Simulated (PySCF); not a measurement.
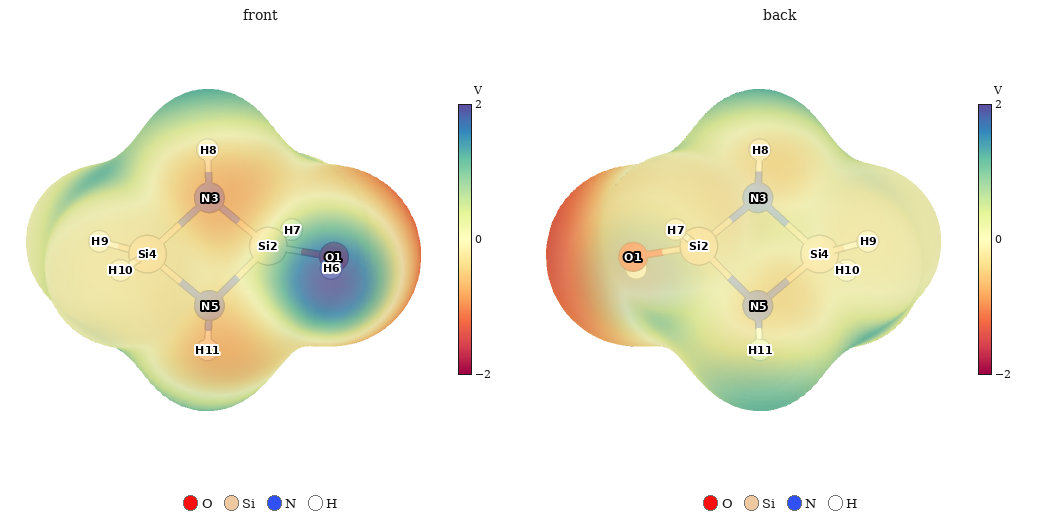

*H$_{6}$N$_{2}$OSi$_{2}$. The electrostatic potential painted on the density surface at 0.001 e/bohr³, seen from the front and from behind; the colour scale runs from red (negative) to blue (positive).*

Geometry: GFN2-xTB.

Level of theory: PBE0/pcSseg-1, SCF density, gas phase, non-relativistic (PySCF 2.14.0).

Input file:

```
{"job": {"kind": "nmr", "xc": "PBE0", "basis": "pcSseg-1"}, "charge": 0, "multiplicity": 1}
O      2.331168    -0.358620     0.379678
Si     1.006118     0.127257    -0.411972
N     -0.154395     1.058722     0.493565
Si    -1.516909     0.030476     0.163301
N     -0.306293    -1.012687    -0.522381
H      2.234530    -0.770913     1.234775
H      1.541392     0.687907    -1.635427
H     -0.122495     2.013847     0.796351
H     -2.474317     0.569545    -0.799651
H     -2.127482    -0.514338     1.372068
H     -0.405893    -1.828526    -1.096271
```

Command:

```sh
OMP_NUM_THREADS=1 python probes_run.py task.json out
```

Question: Which sites attract a positive test charge, and which a negative one?

Answer: A positive charge is drawn to the negative regions and a negative charge to the positive ones. The most negative region (about −1.3 V) lies over O1, the most positive (about +1.8 V) over H6. O1 is a likely acceptor of a hydrogen bond.

Question: How polar is the molecule by this calculation?

Answer: Its dipole moment is 1.15 D.

Time and hardware: the PBE0/pcSseg-1 NMR shielding run behind this (11 atoms in its input) took 10 s of wall time on one thread of Intel Xeon 6975P-C, with a peak memory of 0.61 GiB. The host was shared with other jobs, which can slow a run.
